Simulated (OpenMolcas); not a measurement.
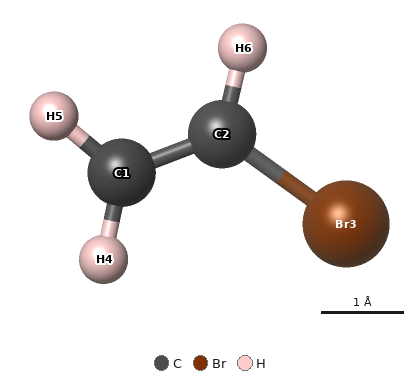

*The input geometry (ball-and-stick view, seen on its broad side; atoms are numbered from 1 in the order of the input).*

Bond lengths as drawn: Br–C 1.88 Å, C–C 1.32 Å and C–H 1.08 Å.

# C$_{2}$H$_{3}$Br: excited-state calculation (part 1 of 4)

The run: excited-state calculation of C$_{2}$H$_{3}$Br, SMILES C=CBr. Method and program: CASPT2/ANO-S-VDZ (OpenMolcas 26.06).

The geometry comes from this level: PBE0-D4/def2-TZVP.

Input file:
```
&GATEWAY
 Coord
 6
 angstrom
 C       -0.550460       0.207600      -0.473000
 C        0.418150       0.025740       0.403150
 Br       1.201850      -1.649360       0.746820
 H       -0.963860      -0.603240      -1.059290
 H       -0.955390       1.202650      -0.619610
 H        0.849720       0.816610       1.001930
 Basis
 ANO-S-VDZ
 Group
 NoSym
 RICD

&SEWARD

&RASSCF
 FileOrb
 $CurrDir/step2.RasOrb
 Spin
 1
 Nactel
 2 0 0
 Inactive
 24
 Ras2
 2
 CIRoot
 3 3 1
 OrbListing
 Few
 OrbAppear
 Compact

&CASPT2
 Multistate
 all
 IPEA
 0
 Sig1
 0.2
```

Machine: 1 thread of Arm Neoverse V2, 24 GiB of memory available, shared host.

Launch command:
```bash
export MOLCAS_MEM=1860
pymolcas step9.input > step9.log
```

Output:
```
--- Start Module: gateway ---

                                              &GATEWAY

                       available to each process: 1.9 GB of memory, 1 thread

++    Symmetry information:
      ---------------------

                    Character Table for C1

                             E
                    a        1  x, y, xy, Rz, z, xz, Ry, yz, Rx, I
--

++    Basis set information:
      ----------------------

      Basis set label: C.ANO-S...3S2P.

      Electronic valence basis set:
      ------------------
      Associated Effective Charge   6.000000 au
      Associated Actual Charge      6.000000 au
      Nuclear Model: Point charge

      Shell  nPrim  nBasis  Cartesian Spherical Contaminant
         s      10       3        X
         p       6       2        X

      Basis set label: BR.ANO-S...5S4P1D.

      Electronic valence basis set:
      ------------------
      Associated Effective Charge  35.000000 au
      Associated Actual Charge     35.000000 au
      Nuclear Model: Point charge

      Shell  nPrim  nBasis  Cartesian Spherical Contaminant
         s      17       5        X
         p      15       4        X
         d       9       1                 X

      Basis set label: H.ANO-S...2S.

      Electronic valence basis set:
      ------------------
      Associated Effective Charge   1.000000 au
      Associated Actual Charge      1.000000 au
      Nuclear Model: Point charge

      Shell  nPrim  nBasis  Cartesian Spherical Contaminant
         s       7       2        X
--

++    Molecular structure info:
      -------------------------

                    ************************************************
                    **** Cartesian Coordinates / bohr, angstrom ****
                    ************************************************

     Center  Label                x              y              z                     x              y              z
        1      C1              -1.040219       0.392307      -0.893840             -0.550460       0.207600      -0.473000
        2      C2               0.790189       0.048642       0.761843              0.418150       0.025740       0.403150
        3      BR3              2.271167      -3.116839       1.411285              1.201850      -1.649360       0.746820
        4      H4              -1.821431      -1.139958      -2.001768             -0.963860      -0.603240      -1.059290
        5      H5              -1.805425       2.272679      -1.170893             -0.955390       1.202650      -0.619610
        6      H6               1.605738       1.543169       1.893373              0.849720       0.816610       1.001930

                    ***************************************
                    *    InterNuclear Distances / bohr    *
                    ***************************************

               1 C1            2 C2            3 BR3           4 H4            5 H5            6 H6
    1 C1       0.000000
    2 C2       2.491944        0.000000
    3 BR3      5.347241        3.554622        0.000000
    4 H4       2.045882        3.983827        5.683868        0.000000
    5 H5       2.048926        3.926707        7.234166        3.512364        0.000000
    6 H6       4.011749        2.044283        4.731900        5.840958        4.643054        0.000000

                    *******************************************
                    *    InterNuclear Distances / angstrom    *
                    *******************************************

               1 C1            2 C2            3 BR3           4 H4            5 H5            6 H6
    1 C1       0.000000
    2 C2       1.318680        0.000000
    3 BR3      2.829638        1.881025        0.000000
    4 H4       1.082634        2.108150        3.007773        0.000000
    5 H5       1.084245        2.077924        3.828156        1.858663        0.000000
    6 H6       2.122926        1.081788        2.504014        3.090902        2.456998        0.000000

                    **************************************
                    *    Valence Bond Angles / degree    *
                    **************************************
                          Atom centers                 Phi
                      2 C2       1 C1       4 H4       122.48
                      2 C2       1 C1       5 H5       119.39
                      4 H4       1 C1       5 H5       118.13
                      1 C1       2 C2       6 H6       124.05

           ***************************************************************
           *              Valence Dihedral Angles / degree               *
           ***************************************************************
                    Atom centers                       Phi1     Phi2     Theta
           4 H4       1 C1       2 C2       6 H6        122.48   124.05  -180.00
           5 H5       1 C1       2 C2       6 H6        119.39   124.05     0.00
--

            Nuclear Potential Energy            145.18677091 au

--- Stop Module: gateway /rc=_RC_ALL_IS_WELL_ ---

--- Start Module: seward ---

                                              &SEWARD

                       available to each process: 1.9 GB of memory, 1 thread

               SEWARD will generate:
                  Multipole Moment integrals up to order  2
                  Kinetic Energy integrals
                  Nuclear Attraction integrals (point charge)
                  One-Electron Hamiltonian integrals
                  Velocity integrals
                  Orbital angular momentum around (  1.6443  -2.2464   1.0242 )
                  Velocity quadrupole around (  1.6443  -2.2464   1.0242 )
                  RI decomposed two-electron repulsion integrals stored Cholesky style
                   - acCD auxiliary basis
                   - CD Threshold:   1.00E-04

                   Integrals are discarded if absolute value <: 1.00E-14
                   Integral cutoff threshold is set to       <: 1.00E-16

            Nuclear Potential Energy            145.18677091 au

      Basis set specifications :
      Symmetry species         a
      Basis functions           46

--- Stop Module: seward /rc=_RC_ALL_IS_WELL_ ---

--- Start Module: rasscf ---

                                              &RASSCF

                       available to each process: 1.9 GB of memory, 1 thread

      Header of the ONEINT file:
      --------------------------

      OrdInt status: non-squared

      Cartesian coordinates in angstrom:
      -----------------------------------------------------
      No.  Label        X            Y            Z
      -----------------------------------------------------
       1   C1        -0.55046000   0.20760000  -0.47300000
       2   C2         0.41815000   0.02574000   0.40315000
       3   BR3        1.20185000  -1.64936000   0.74682000
       4   H4        -0.96386000  -0.60324000  -1.05929000
       5   H5        -0.95539000   1.20265000  -0.61961000
       6   H6         0.84972000   0.81661000   1.00193000
      -----------------------------------------------------
      Nuclear repulsion energy =  145.18677091

++    Wave function specifications:
      -----------------------------

      Number of closed shell electrons          48
      Number of electrons in active shells       2
      Max number of holes in RAS1 space          0
      Max nr of electrons in RAS3 space          0
      Number of inactive orbitals               24
      Number of active orbitals                  2
      Number of secondary orbitals              20
      Spin quantum number                      0.0
      State symmetry                             1
--

++    Orbital specifications:
      -----------------------

      Symmetry species                           1
                                                 a
      Frozen orbitals                            0
      Inactive orbitals                         24
      Active orbitals                            2
      RAS1 orbitals                              0
      RAS2 orbitals                              2
      RAS3 orbitals                              0
      Secondary orbitals                        20
      Deleted orbitals                           0
      Number of basis functions                 46
--

++    CI expansion specifications:
      ----------------------------

      Number of CSFs                             3
      Number of spin combinations                3
      Number of determinants                     4
      Number of root(s) required                 3
      Root chosen for geometry opt.              3
      CI roots used                              1     2     3
      weights                                0.333 0.333 0.333
      highest root included in the CI            3
      max. size of the explicit Hamiltonian      3
--

++    Optimization specifications:
      ----------------------------

      RASSCF algorithm: LK RI/DF
      Maximum number of macro iterations       200
      Maximum number of SX iterations          100
      Threshold for RASSCF energy            1.000E-08
      Threshold for max MO rotation          1.000E-01
      Threshold for max BLB element          1.000E-04
      Level shift parameter                  5.000E-01
      Make Quasi-Newton update
--

      The MO-coefficients are taken from the file:
      step2.RasOrb
      Title: RASSCF average (pseudo-natural) orbitals

      Total molecular charge    0.00

      ************************************************************************************************************************
      *                                            Wave function control section                                             *
      ************************************************************************************************************************

                                         RASSCF iterations: Energy and convergence statistics
                                         ----------------------------------------------------

          iter iter root      energy       change     param      element    value   shift minimum  type update hh:mm:ss
 Nr of preliminary CI iterations:   1
      Total energies have been shifted. Add                -2000.00 au
        1   1    3    0  -649.57002363    0.00E+00   2.87E-06   23  27 1 -5.03E-06   0.30   0.00    SX    NO    0:00:00
        2   1    3    0  -649.57002363   -8.46E-11   1.50E-06   23  27 1 -2.52E-06   0.30   0.00    SX    NO    0:00:00
        3   1    2    0  -649.57002363   -7.23E-11  -1.12E-06   23  27 1 -1.69E-06   0.30   0.00    SX    NO    0:00:00
        4   1    2    0  -649.57002363   -9.55E-12  -1.03E-06   23  27 1 -1.01E-06   0.30   0.00    SX    NO    0:00:00
      Convergence after  4 iterations
        5   1    2    0  -649.57002363   -1.41E-11  -1.03E-06   23  27 1 -6.55E-07   0.30   0.00    SX    NO    0:00:00

      ************************************************************************************************************************
                                                      Wave function printout:
                       occupation of active orbitals, and spin coupling of open shells (u,d: Spin up or down)
      ************************************************************************************************************************

      Note: transformation to natural orbitals
      has been made, which may change the order of the CSFs.

      printout of CI-coefficients larger than  0.05 for root  1
      energy=   -2649.843537
      conf/sym  11     Coeff  Weight
             1  20   0.41444 0.17176
             2  ud  -0.71322 0.50869
             3  02   0.56529 0.31956

      printout of CI-coefficients larger than  0.05 for root  2
      energy=   -2649.588844
      conf/sym  11     Coeff  Weight
             1  20   0.69932 0.48904
             2  ud  -0.14793 0.02188
             3  02  -0.69934 0.48907

      printout of CI-coefficients larger than  0.05 for root  3
      energy=   -2649.277690
      conf/sym  11     Coeff  Weight
             1  20   0.58241 0.33920
             2  ud   0.68515 0.46943
             3  02   0.43746 0.19137

      Natural orbitals and occupation numbers for root  1
      sym 1:   0.000806   1.999194

      Natural orbitals and occupation numbers for root  2
      sym 1:   0.999972   1.000028

      Natural orbitals and occupation numbers for root  3
      sym 1:   1.999194   0.000806

      ************************************************************************************************************************
      *                                                    Final results                                                     *
      ************************************************************************************************************************

++    Final optimization conditions:
      ------------------------------

      Average CI energy                           -2649.57002363
      RASSCF energy for state  3                  -2649.27768956
      Super-CI energy                                -0.00000000
      RASSCF energy change                           -0.00000000
      Max change in MO coefficients               1.977E-06
      Max non-diagonal density matrix element    -1.034E-06
      Maximum BLB matrix element                 -6.552E-07
      (orbital pair  23,  27 in symmetry   1)
      Norm of electronic gradient            1.483E-01
--

      Final state energy(ies):
      ------------------------

::    RASSCF root number  1 Total energy:  -2649.84353738
::    RASSCF root number  2 Total energy:  -2649.58884396
::    RASSCF root number  3 Total energy:  -2649.27768956

++    Molecular orbitals:
      -------------------

      Pseudonatural active orbitals and approximate occupation numbers

      MOLECULAR ORBITALS FOR SYMMETRY SPECIES 1: a

      INDEX  ENERGY  OCCUPATION COEFFICIENTS ...
          1 -490.0386    2.0000
                19 BR3    1s     ( 0.9922)  20 BR3    2s     (-0.1244)
          2  -65.1812    2.0000
                19 BR3    1s     ( 0.1244)  20 BR3    2s     ( 0.9811)  21 BR3    3s     (-0.1485)
          3  -58.5371    2.0000
                24 BR3    2px    (-0.4263)  28 BR3    2py    ( 0.8831)  32 BR3    2pz    (-0.1942)
          4  -58.5371    2.0000
                24 BR3    2px    (-0.6783)  28 BR3    2py    (-0.1704)  32 BR3    2pz    ( 0.7142)
          5  -58.5357    2.0000
                24 BR3    2px    ( 0.5978)  28 BR3    2py    ( 0.4364)  32 BR3    2pz    ( 0.6719)
          6  -11.3296    2.0000
                 1 C1     1s     (-0.9994)
          7  -11.2636    2.0000
                10 C2     1s     ( 0.9995)
          8   -9.8583    2.0000
                20 BR3    2s     ( 0.1485)  21 BR3    3s     ( 0.9889)
          9   -7.4674    2.0000
                25 BR3    3px    (-0.4289)  29 BR3    3py    ( 0.8812)  33 BR3    3pz    (-0.1969)
         10   -7.4670    2.0000
                25 BR3    3px    (-0.6783)  29 BR3    3py    (-0.1705)  33 BR3    3pz    ( 0.7142)
         11   -7.4601    2.0000
                25 BR3    3px    ( 0.5960)  29 BR3    3py    ( 0.4401)  33 BR3    3pz    ( 0.6711)
         12   -3.2128    2.0000
                36 BR3    3d2-   ( 0.4962)  38 BR3    3d0    ( 0.4099)  39 BR3    3d1+   (-0.5646)  40 BR3    3d2+   ( 0.5136)

         13   -3.2122    2.0000
                36 BR3    3d2-   (-0.5243)  37 BR3    3d1-   ( 0.6633)  38 BR3    3d0    (-0.2445)  39 BR3    3d1+   (-0.1731)
                40 BR3    3d2+   ( 0.4421)
         14   -3.2044    2.0000
                36 BR3    3d2-   (-0.4011)  37 BR3    3d1-   ( 0.2005)  38 BR3    3d0    ( 0.8306)  40 BR3    3d2+   (-0.3287)

         15   -3.2039    2.0000
                36 BR3    3d2-   (-0.3337)  37 BR3    3d1-   (-0.5012)  38 BR3    3d0    ( 0.2294)  39 BR3    3d1+   ( 0.4119)
                40 BR3    3d2+   ( 0.6443)
         16   -3.2016    2.0000
                36 BR3    3d2-   ( 0.4544)  37 BR3    3d1-   ( 0.5155)  38 BR3    3d0    ( 0.1718)  39 BR3    3d1+   ( 0.6933)
                40 BR3    3d2+   ( 0.1320)
         17   -1.1311    2.0000
                 2 C1     2s     (-0.3886)  11 C2     2s     (-0.4594)  22 BR3    4s     (-0.4074)  41 H4     1s     (-0.1047)

         18   -1.0121    2.0000
                 2 C1     2s     (-0.3696)  13 C2     2px    ( 0.1307)  17 C2     2pz    ( 0.1018)  22 BR3    4s     ( 0.7855)
                41 H4     1s     (-0.1021)
         19   -0.8120    2.0000
                 2 C1     2s     (-0.3235)   4 C1     2px    ( 0.2242)   8 C1     2pz    ( 0.2180)  11 C2     2s     ( 0.4794)
                15 C2     2py    ( 0.1306)  17 C2     2pz    ( 0.1166)  22 BR3    4s     (-0.3284)  30 BR3    4py    ( 0.1006)
                41 H4     1s     (-0.2137)  43 H5     1s     (-0.1486)  45 H6     1s     ( 0.1733)  46 H6     2s     (-0.1036)
```

Timing: the OpenMolcas run behind this (6 atoms in its input) took 3.6 s of wall time on one thread of Arm Neoverse V2. The machine was shared with other jobs, which can slow a run.
